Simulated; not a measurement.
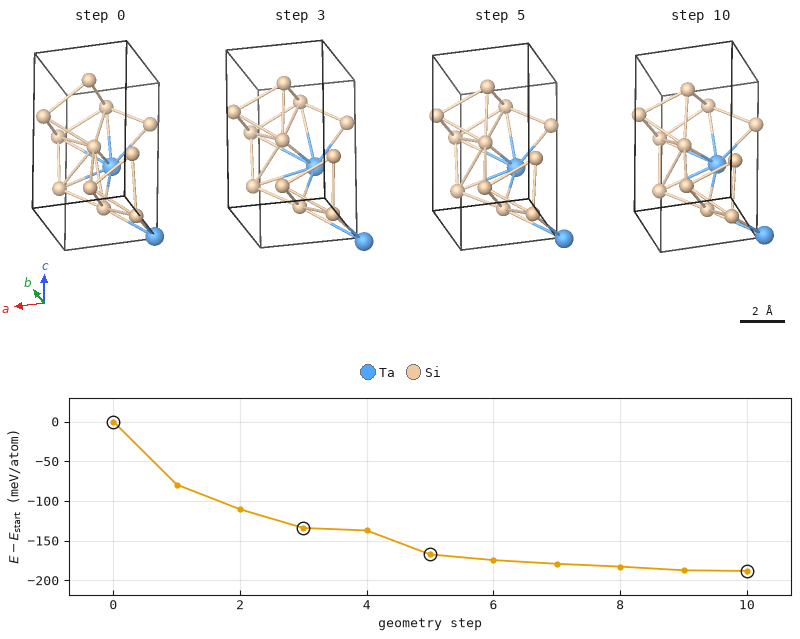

Frames of a relaxation of a crystal of TaSi5 (a generated structure, set up in P1) (coarse preliminary run), marked on the history of the run. Style: ball-and-stick. Shown: the cell of the calculation, from a free direction.

All numbers below come from an electronic-structure code, DFT PBE, scalar-relativistic, plane waves, PAW. Set-up: plane-wave cutoff 420 eV; k-point mesh 6 × 4 × 4; occupations gaussian; smearing width 0.2 eV; no spin polarisation; cell and atoms relaxed; force threshold 0.025 eV/Å; at most 60 steps.

### What happens along the run?

The run was cut off at its time limit before the relaxation converged, so the last structure is only a point on the way. A Ta atom moves most relative to the cell: 0.57 Å roughly along [−3 1 0]. By element the largest moves are Ta 0.57 Å, Si 0.55 Å. The volume changes by +3.0 %, with a 4.477 → 4.758 Å (+6.3 %), b 5.060 → 4.893 Å (−3.3 %), c 7.760 → 7.833 Å (+0.9 %), α 89.6° → 90.2°, β 90.8° → 90.0°, γ 91.7° → 97.1°. Some distances before and after: Si–Ta 2.743 → 3.838 Å, Si–Ta 2.780 → 3.836 Å, Si–Ta 2.776 → 3.818 Å, Si–Ta 3.010 → 3.820 Å. Near contacts open, among them: Si–Ta (2.74 → 3.84 Å), Si–Ta (2.78 → 3.84 Å). Bond angles that change, for instance: Ta–Si–Ta 173.0° → 137.8°, Ta–Si–Si 61.0° → 94.3°, Ta–Si–Si 62.7° → 93.6°. The space group stays P1 (No. 1). After 10 geometry steps the energy has fallen by 188 meV per atom. Largest force component: 3.4 eV/Å at the start, 0.077 eV/Å at the end. Pressure: 4.97 GPa at the start and 0.24 GPa at the end. From step 0 to 3: a Ta atom moves most (0.54 Å), volume +4.8 %, energy −134 meV per atom. From step 3 to 5: a Si atom moves most (0.25 Å), volume −0.5 %, energy −33.3 meV per atom. From step 5 to 10: a Si atom moves most (0.22 Å), volume −1.2 %, energy −20.8 meV per atom.

| step | E − E(0), meV/atom | largest force component, eV/Å | pressure, GPa | volume, Å³/atom |
| --- | --- | --- | --- | --- |
| 0 | 0.00 | 3.4212 | 4.97 | 14.641 |
| 1 | -79.28 | 0.7112 | 2.93 | 14.556 |
| 2 | -110.43 | 0.7303 | -2.64 | 15.225 |
| 3 | -133.95 | 0.5483 | -1.78 | 15.338 |
| 4 | -137.08 | 0.8622 | 1.33 | 15.215 |
| 5 | -167.27 | 0.3925 | -0.89 | 15.265 |
| 6 | -174.42 | 0.6272 | -0.09 | 15.160 |
| 7 | -179.06 | 0.1677 | 0.24 | 15.110 |
| 8 | -182.60 | 0.3753 | -0.18 | 15.180 |
| 9 | -187.23 | 0.1498 | -0.26 | 15.133 |
| 10 | -188.05 | 0.0767 | 0.24 | 15.079 |

The PBE cell relaxation behind this (12 atoms in its input) was stopped at its time limit after 9.7 min of wall time on one thread of Arm Neoverse V1, with a peak memory of 0.56 GiB. The command was `dft run input.yaml --threads 1 --pin off --max-ram 2560MiB --backend cpu --events-out ev --progress --plain --runs-dir out`. The host was shared with other jobs. The program was a development build.
